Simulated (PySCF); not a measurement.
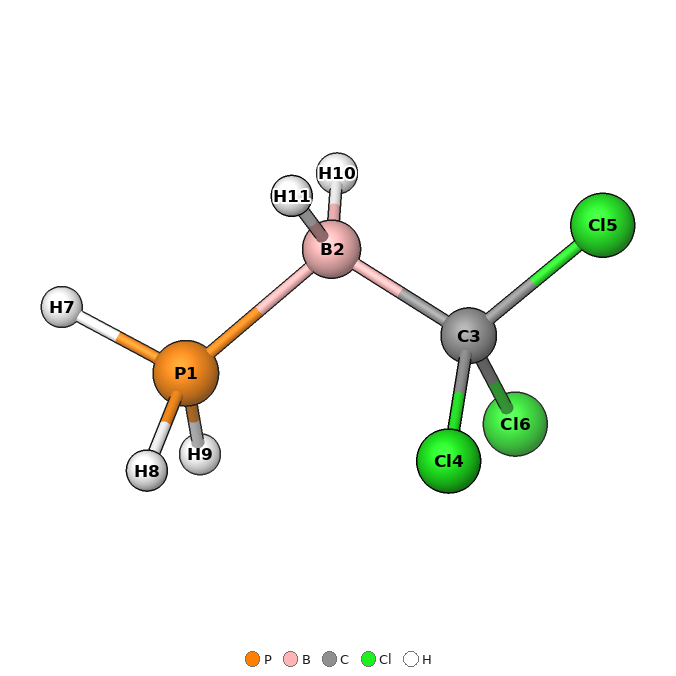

Computed geometry: PBE0-D3(BJ)/def2-SVP optimisation. No frequency run is at hand to confirm it as a minimum. Properties computed with B3LYP/pcJ-1 indirect spin-spin coupling, non-relativistic, gas phase (PySCF 2.14.0). Isotopes: 11B, 13C, 1H, 31P.

Give the spin–spin coupling constants of these pairs, with the number of bonds between them: P1/H8, B2/H10, B2/C3, P1/C3, P1/H10, P1/H11, B2/H7.

```json
{"pair": "P1, H8", "bonds apart": "1", "J (Hz)": "379.2"}
{"pair": "B2, H10", "bonds apart": "1", "J (Hz)": "123.3"}
{"pair": "B2, C3", "bonds apart": "1", "J (Hz)": "70.2"}
{"pair": "P1, C3", "bonds apart": "2", "J (Hz)": "1.3"}
{"pair": "P1, H10", "bonds apart": "2", "J (Hz)": "6.2"}
{"pair": "P1, H11", "bonds apart": "2", "J (Hz)": "5.7"}
{"pair": "B2, H7", "bonds apart": "2", "J (Hz)": "4.2"}
```

The B3LYP/pcJ-1 indirect spin-spin coupling run behind this (11 atoms in its input) took 57 s on one thread of Arm Neoverse V2, with a peak memory of 0.87 GiB. The host was shared with other jobs, which can slow a run.
